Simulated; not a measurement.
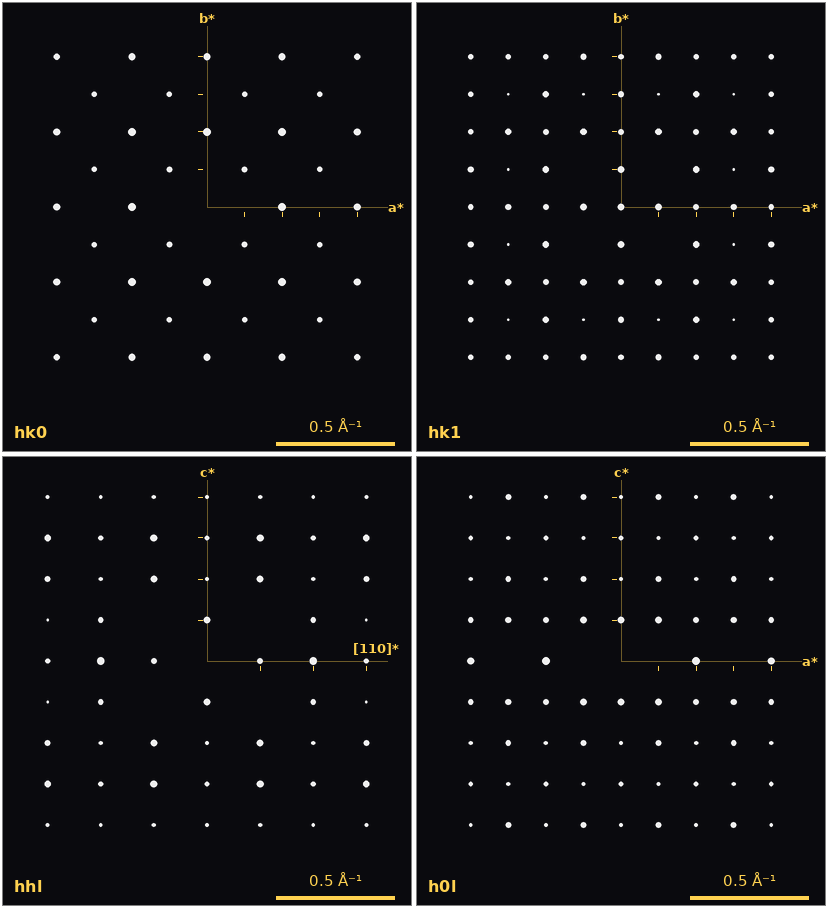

Four undistorted layers of reciprocal space, calculated for a single crystal (X-rays, kinematic |F|², B = 0.5 Å²). Tick marks count the reciprocal lattice steps of the conventional cell along each axis.

The compound is RaSe. Structure: the geometry relaxed at fixed volume with DFT PBE, scalar-relativistic, plane waves, PAW; the starting structure was generated, so it need not be a known form of this composition.

> Read the reciprocal cell and give the direct cell.

a* = 0.160, b* = 0.160, c* = 0.175 Å⁻¹; the cell is tetragonal with a = 6.23 Å, c = 5.71 Å.

> Which reflection conditions do the layers show?

Reflections are present only under these conditions. hkl: no condition; hk0: h + k = 2n; h0l: no condition; hhl: no condition; h00: h = 2n; 00l: no condition. The lattice is primitive (P). A few very weak reflections are below the display threshold.

> Which space groups fit?

The intensities have Laue symmetry 4/mmm (the hk0 layer shows 4mm, hk1 shows 4mm). With these conditions only P4/nmm (No. 129) fits.

The PBE fixed-volume relaxation behind this (4 atoms in its input) needed 1.7 min (wall time) on 2 threads (processor not recorded). The program was a development build.
